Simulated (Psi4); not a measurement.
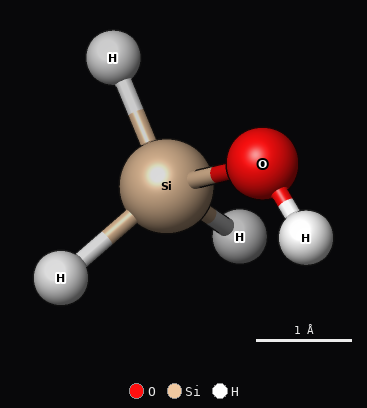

**Figure 1.** The structure (ball-and-stick view, seen at a tilt).

**SiH₄O (charge −1): single-point calculation**

System: SiH₄O, charge −1, multiplicity 2.
Method: PBE/def2-SVPD, UKS (Psi4 1.11).

The geometry was optimised with PBE/def2-SVPD.

### The input (calc.py)
```python
import psi4

psi4.set_memory(1600000000)
psi4.set_num_threads(1)
psi4.core.set_output_file('psi4.out', False)

with open('h4osi.xyz') as f:
    atoms = ''.join(f.readlines()[2:])
mol = psi4.geometry('-1 2\n' + atoms + 'symmetry c1')

psi4.set_options(dict(basis='def2-SVPD', reference='uks'))

E, wfn = psi4.energy('pbe', return_wfn=True)
print(f'total energy {E:.8f} hartree = {E * 27.211386:.5f} eV')
```

### File h4osi.xyz
```
6
H4OSi
O      0.654294    -1.055175     0.428588
Si    -0.045268     0.360709    -0.192591
H      0.069923    -1.654957     0.918898
H     -1.146431     0.046339    -1.169241
H      1.074579     1.072706    -0.883648
H     -0.612689     1.220058     0.905037
```

Machine: 1 thread of AMD EPYC (Zen 5), 32 GiB of memory available, shared host.

Command:
```bash
python calc.py
```

### Log
```
=> Loading Basis Set <=

    Name: DEF2-SVPD
    Role: ORBITAL
    Keyword: BASIS

         ---------------------------------------------------------
                                   SCF
                              UKS Reference
                        1 Threads,   1525 MiB Core
         ---------------------------------------------------------

  ==> Geometry <==

    Molecular point group: c1
    Full point group: C1

    Geometry (in Angstrom), charge = -1, multiplicity = 2:

       Center              X                  Y                   Z               Mass
    ------------   -----------------  -----------------  -----------------  -----------------
         O            0.475566326753    -0.928174865991     0.402831797317    15.994914619570
         SI          -0.223995673247     0.487709134009    -0.218347202683    27.976926534650
         H           -0.108804673247    -1.527956865991     0.893141797317     1.007825032230
         H           -1.325158673247     0.173339134009    -1.194997202683     1.007825032230
         H            0.895851326753     1.199706134009    -0.909404202683     1.007825032230
         H           -0.791416673247     1.347058134009     0.879280797317     1.007825032230

  Running in c1 symmetry.

  Rotational constants: A =      2.49360  B =      0.43934  C =      0.43093 [cm^-1]
  Rotational constants: A =  74756.26827  B =  13171.00799  C =  12918.97783 [MHz]
  Nuclear repulsion =   63.324757858063435

  Charge       = -1
  Multiplicity = 2
  Electrons    = 27
  Nalpha       = 14
  Nbeta        = 13

  ==> Algorithm <==

  SCF Algorithm Type is DF.
  DIIS enabled.
  MOM disabled.
  Fractional occupation disabled.
  Guess Type is SAD.
  Energy threshold   = 1.00e-06
  Density threshold  = 1.00e-06
  Integral threshold = 1.00e-12

  ==> Primary Basis <==

  Basis Set: DEF2-SVPD
    Blend: DEF2-SVPD
    Number of shells: 35
    Number of basis functions: 79
    Number of Cartesian functions: 83
    Spherical Harmonics?: true
    Max angular momentum: 2

  ==> DFT Potential <==

   => LibXC <=

    Version 7.1.2

   => Composite Functional: PBE <=

    PBE GGA Exchange-Correlation Functional

    Deriv               =              1
    GGA                 =           TRUE
    Meta                =          FALSE

    Exchange Hybrid     =          FALSE
    MP2 Hybrid          =          FALSE

   => Exchange Functionals <=

    1.0000     XC_GGA_X_PBE

   => Correlation Functionals <=

    1.0000     XC_GGA_C_PBE

   => LibXC Density Thresholds  <==

    XC_GGA_C_PBE:  1.00E-12
    XC_GGA_X_PBE:  1.00E-15

   => Molecular Quadrature <=

    Radial Scheme          =       TREUTLER
    Pruning Scheme         =           NONE
    Nuclear Scheme         =       TREUTLER

    Blocking Scheme        =         OCTREE
    BS radius alpha        =              1
    Pruning alpha          =              1
    Radial Points          =             75
    Spherical Points       =            302
    Total Points           =         131576
    Total Blocks           =           1053
    Max Points             =            256
    Max Functions          =             79
    Weights Tolerance      =       1.00E-15

   => Loading Basis Set <=

    Name: (DEF2-SVPD AUX)
    Role: JKFIT
    Keyword: DF_BASIS_SCF

  ==> Integral Setup <==

  DFHelper Memory: AOs need 0.015 GiB; user supplied 0.834 GiB.
  SCF_SUBTYPE=INCORE selected. In-core MEM_DF algorithm will be used.
  Using in-core AOs.

  ==> MemDFJK: Density-Fitted J/K Matrices <==

    J tasked:                   Yes
    K tasked:                    No
    wK tasked:                   No
    Memory [MiB]:               853
    Algorithm:                 Core
    Schwarz Cutoff:           1E-12
    Mask sparsity (%):       0.0320
    Fitting Condition:        1E-10

   => Auxiliary Basis Set <=

  Basis Set: (DEF2-SVPD AUX)
    Blend: DEF2-UNIVERSAL-JKFIT
    Number of shells: 87
    Number of basis functions: 277
    Number of Cartesian functions: 328
    Spherical Harmonics?: true
    Max angular momentum: 4

  Cached 100.0% of DFT collocation blocks in 0.284 [GiB].

  Minimum eigenvalue in the overlap matrix is 4.8939608180E-04.
  Reciprocal condition number of the overlap matrix is 6.8895675395E-05.
    Using symmetric orthogonalization.

  ==> Pre-Iterations <==

  SCF Guess: Superposition of Atomic Densities via on-the-fly atomic UHF (no occupation information).

   -------------------------
    Irrep   Nso     Nmo
   -------------------------
     A         79      79
   -------------------------
    Total      79      79
   -------------------------

  ==> Iterations <==

                           Total Energy        Delta E     RMS |[F,P]|

   @DF-UKS iter SAD:  -366.35591573906493   -3.66356e+02   0.00000e+00
   @DF-UKS iter   1:  -366.34178890677384    1.41268e-02   1.08960e-02 ADIIS/DIIS
   @DF-UKS iter   2:  -362.99385766712101    3.34793e+00   2.98081e-02 ADIIS/DIIS
   @DF-UKS iter   3:  -366.65470040879183   -3.66084e+00   3.51348e-03 ADIIS/DIIS
   @DF-UKS iter   4:  -366.66066127162975   -5.96086e-03   3.49341e-03 ADIIS/DIIS
   @DF-UKS iter   5:  -366.72078156799211   -6.01203e-02   4.28989e-04 ADIIS/DIIS
   @DF-UKS iter   6:  -366.72145117120522   -6.69603e-04   1.70474e-04 ADIIS/DIIS
   @DF-UKS iter   7:  -366.72157395386040   -1.22783e-04   4.63970e-05 DIIS
   @DF-UKS iter   8:  -366.72158282037708   -8.86652e-06   1.52233e-05 DIIS
   @DF-UKS iter   9:  -366.72158449839844   -1.67802e-06   2.66533e-06 DIIS
   @DF-UKS iter  10:  -366.72158454001942   -4.16210e-08   7.09488e-07 DIIS
  Energy and wave function converged.

  ==> Post-Iterations <==

   Electrons on quadrature grid:
      Nalpha   =   14.0000170747 ; deviation = 1.707e-05
      Nbeta    =   13.0000028497 ; deviation = 2.850e-06
      Ntotal   =   27.0000199244 ; deviation = 1.992e-05

   @Spin Contamination Metric:   1.067157446E-03
   @S^2 Expected:                7.500000000E-01
   @S^2 Observed:                7.510671574E-01
   @S   Expected:                5.000000000E-01
   @S   Observed:                5.000000000E-01

    Orbital Energies [Eh]
    ---------------------

    Alpha Occupied:

       1A    -65.237784     2A    -18.559244     3A     -4.882208
       4A     -3.297489     5A     -3.296844     6A     -3.296650
       7A     -0.691501     8A     -0.312239     9A     -0.224143
      10A     -0.140858    11A     -0.137825    12A     -0.097199
      13A     -0.064701    14A      0.121908

    Alpha Virtual:

      15A      0.146693    16A      0.179214    17A      0.189803
      18A      0.194610    19A      0.223596    20A      0.233899
      21A      0.252735    22A      0.265211    23A      0.274038
      24A      0.295285    25A      0.330951    26A      0.337397
      27A      0.352214    28A      0.358066    29A      0.362578
      30A      0.400988    31A      0.413096    32A      0.431150
      33A      0.443628    34A      0.466159    35A      0.478474
      36A      0.490976    37A      0.505105    38A      0.521252
      39A      0.529315    40A      0.544759    41A      0.559561
      42A      0.668406    43A      0.677362    44A      0.708195
      45A      0.724142    46A      0.734346    47A      0.768563
      48A      0.793303    49A      0.869606    50A      0.901739
      51A      0.923165    52A      0.952999    53A      0.999986
      54A      1.021692    55A      1.101683    56A      1.154680
      57A      1.180505    58A      1.261981    59A      1.392373
      60A      1.458020    61A      1.713524    62A      1.723038
      63A      1.795996    64A      1.823556    65A      1.893755
      66A      1.920419    67A      1.925775    68A      2.015623
      69A      2.024061    70A      2.126746    71A      2.175568
      72A      2.356644    73A      2.366300    74A      2.417608
      75A      2.951776    76A      3.041838    77A      3.128555
      78A      3.242720    79A      3.951625

    Beta Occupied:

       1A    -65.237368     2A    -18.557167     3A     -4.881670
       4A     -3.296534     5A     -3.296346     6A     -3.296082
       7A     -0.687182     8A     -0.306492     9A     -0.217972
      10A     -0.136846    11A     -0.134731    12A     -0.094127
      13A     -0.062087

    Beta Virtual:

      14A      0.148889    15A      0.156402    16A      0.198450
      17A      0.200126    18A      0.206494    19A      0.235443
      20A      0.243035    21A      0.262357    22A      0.274271
      23A      0.286053    24A      0.312417    25A      0.346163
      26A      0.348901    27A      0.366362    28A      0.373563
      29A      0.377593    30A      0.414590    31A      0.417744
      32A      0.438505    33A      0.458900    34A      0.480530
      35A      0.492079    36A      0.502335    37A      0.516783
      38A      0.541776    39A      0.542606    40A      0.561219
      41A      0.571228    42A      0.679026    43A      0.684169
      44A      0.721693    45A      0.734121    46A      0.744019
      47A      0.777139    48A      0.801794    49A      0.875611
      50A      0.912708    51A      0.934231    52A      0.962772
      53A      1.017325    54A      1.031791    55A      1.111021
      56A      1.160213    57A      1.185404    58A      1.272911
      59A      1.397310    60A      1.463207    61A      1.713036
      62A      1.727846    63A      1.802306    64A      1.825563
      65A      1.897532    66A      1.926609    67A      1.933690
      68A      2.019427    69A      2.026203    70A      2.129073
      71A      2.183643    72A      2.358186    73A      2.370090
      74A      2.431956    75A      2.954851    76A      3.046621
      77A      3.133296    78A      3.246522    79A      3.959916

    Final Occupation by Irrep:
              A
    DOCC [    13 ]
    SOCC [     1 ]
    NA   [    14 ]
    NB   [    13 ]

  @DF-UKS Final Energy:  -366.72158454001942

   => Energetics <=

    Nuclear Repulsion Energy =             63.3247578580634354
    One-Electron Energy =                -637.8554219141412887
    Two-Electron Energy =                 238.6670535127601624
    DFT Exchange-Correlation Energy =     -30.8579739967017126
    Empirical Dispersion Energy =           0.0000000000000000
    VV10 Nonlocal Energy =                  0.0000000000000000
    Total Energy =                       -366.7215845400194212

  UHF NO Occupations:
  HONO-2 :   12  A 1.9999348
  HONO-1 :   13  A 1.9996631
  HONO-0 :   14  A 1.0000000
  LUNO+0 :   15  A 0.0003369
  LUNO+1 :   16  A 0.0000652
  LUNO+2 :   17  A 0.0000605
  LUNO+3 :   18  A 0.0000326

Computation Completed

Properties will be evaluated at   0.000000,   0.000000,   0.000000 [a0]

Properties computed using the SCF density matrix

 Multipole Moments:

 ------------------------------------------------------------------------------------
     Multipole            Electronic (a.u.)      Nuclear  (a.u.)        Total (a.u.)
 ------------------------------------------------------------------------------------

 L = 1.  Multiply by 2.5417464519 to convert [e a0] to [Debye]
 Dipole X            :          1.4843301           -1.2489909            0.2353392
 Dipole Y            :         -0.2141314            1.1237738            0.9096424
 Dipole Z            :         -0.2615297           -0.3140446           -0.5755743
 Magnitude           :                                                    1.1018710

 ------------------------------------------------------------------------------------

	total time  =          4 seconds =       0.07 minutes
```

### Standard output
```
total energy -366.72158454 hartree = -9979.00259 eV
```

### Summary

```tsv
quantity	value
outcome	converged
total energy	−366.721585 hartree
basis functions	79
⟨S²⟩	0.751
wall time	4.8 s
peak memory	0.5 GiB
```

Further notes kept with the run: unbound anion.
